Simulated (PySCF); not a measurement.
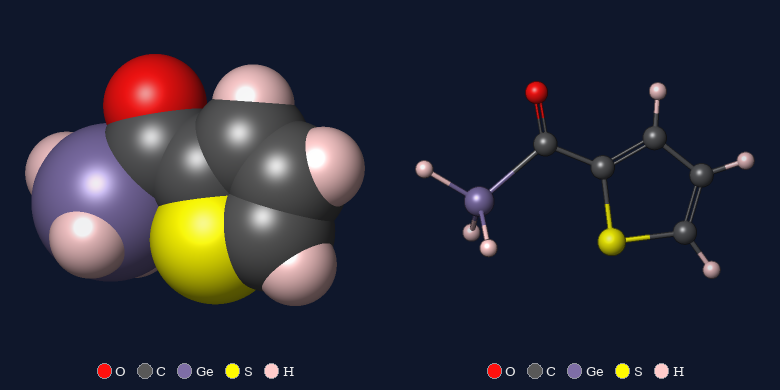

Two views of one molecule.

Computed geometry: GFN2-xTB optimisation. No frequency run is at hand to confirm it as a minimum.

What does the picture show?

It has 14 atoms: 5 carbon, 6 hydrogen, 1 germanium, 1 oxygen and 1 sulfur (C₅H₆GeOS). As SMILES it reads `O=[C]([GeH3])c1cccs1`. Coordination: 5 C trigonal planar; 1 Ge tetrahedral; 1 S bent.

The parts below concern this one geometry. Atoms keep their numbers from picture to picture.

Dipole moment

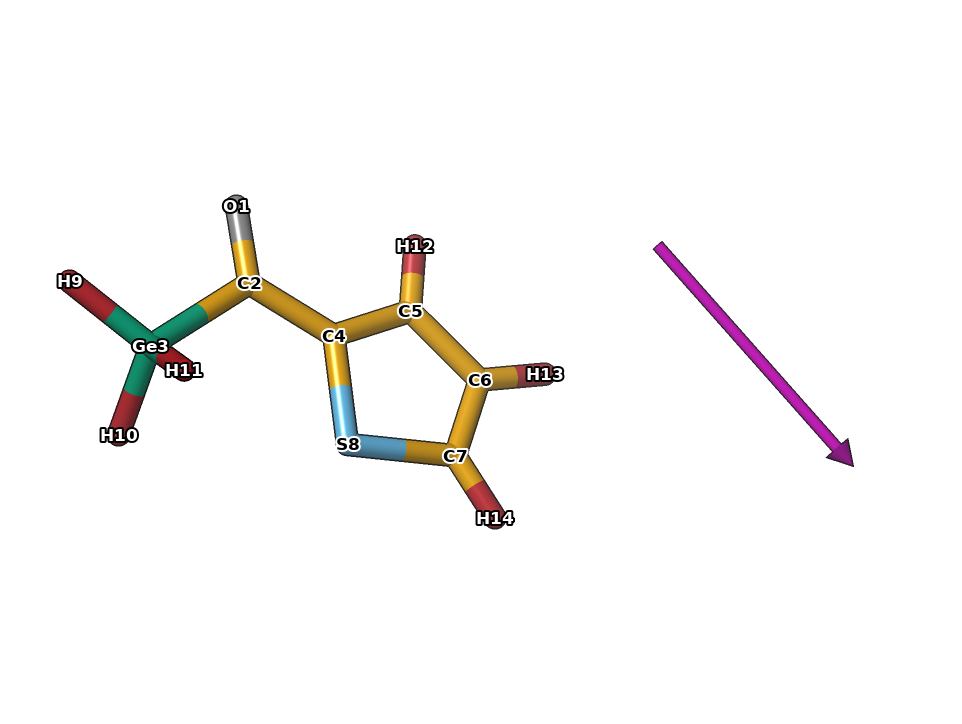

The arrow beside the molecule shows the direction of the dipole moment, from the negative to the positive end (its length means nothing). No frequency run is at hand to confirm it as a minimum. Method: ωB97X-D/def2-SVPD, gas phase (PySCF 2.14.0).

Question: How large is the dipole moment?

Answer: 3.46 D; it points from the side of H9 to the side of H14 (the outermost atoms at the two ends).

Excitation

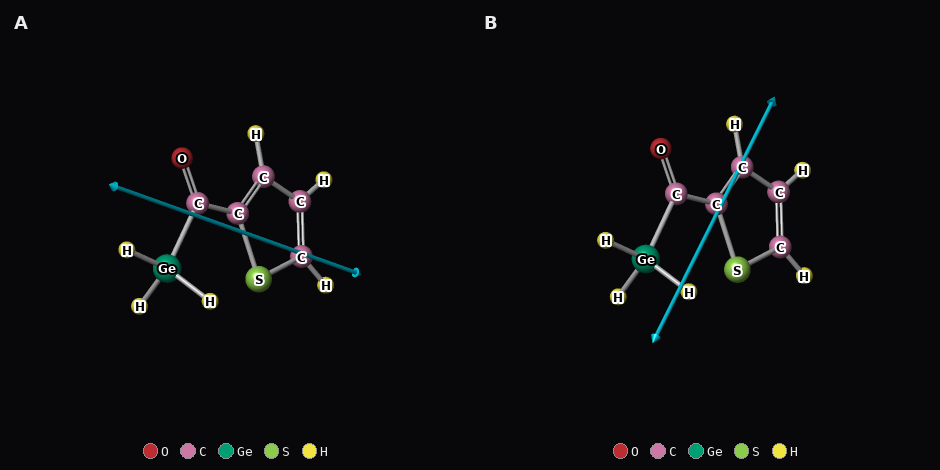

The double arrows show the directions of two transition dipoles from the ground state (lengths mean nothing). No frequency run is at hand to confirm it as a minimum. Properties computed with TDDFT ωB97X-D/def2-SVPD, vertical, gas phase, core orbitals frozen in the response (PySCF 2.14.0).

Question: One belongs to singlet state 2 and one to singlet state 3. Which is which?

Answer: A: state 2, 4.79 eV (259 nm), oscillator strength 0.25, mainly HOMO−1 → LUMO (weight 0.90).
B: state 3, 5.11 eV (243 nm), oscillator strength 0.065, mainly HOMO−2 → LUMO (weight 0.91).

Polarisability

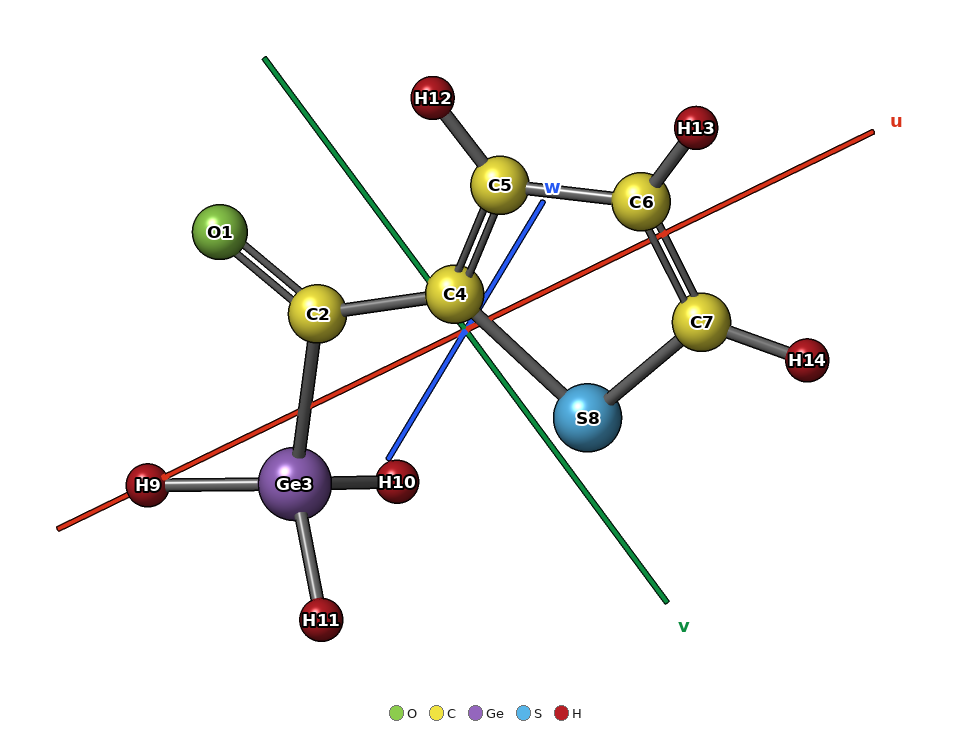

The lines u, v and w are the principal axes of the static dipole polarisability. No frequency run is at hand to confirm it as a minimum. Level of theory: ωB97X-D/def2-SVPD (PySCF 2.14.0).

Question: Along which axis is the molecule most polarisable, and along which least?

Answer: Most along u (close to the long direction Ge3···C6), least along w.

Question: Give the three principal values.

Answer: u 142.9, v 113.7, w 71.1 bohr³; mean 109.2, anisotropy 62.6 bohr³.

The geometry is semi-empirical. Around Ge such bond lengths and angles can be off by a tenth of an ångström or more and by several degrees, and values that hang on the shape move with them.

Timing: the TDDFT wB97X-D/def2-SVPD run behind this (14 atoms in its input) took 1.8 min of wall time on one thread of Arm Neoverse N1, with a peak memory of 1 GiB. The host was shared with other jobs, which can slow a run.
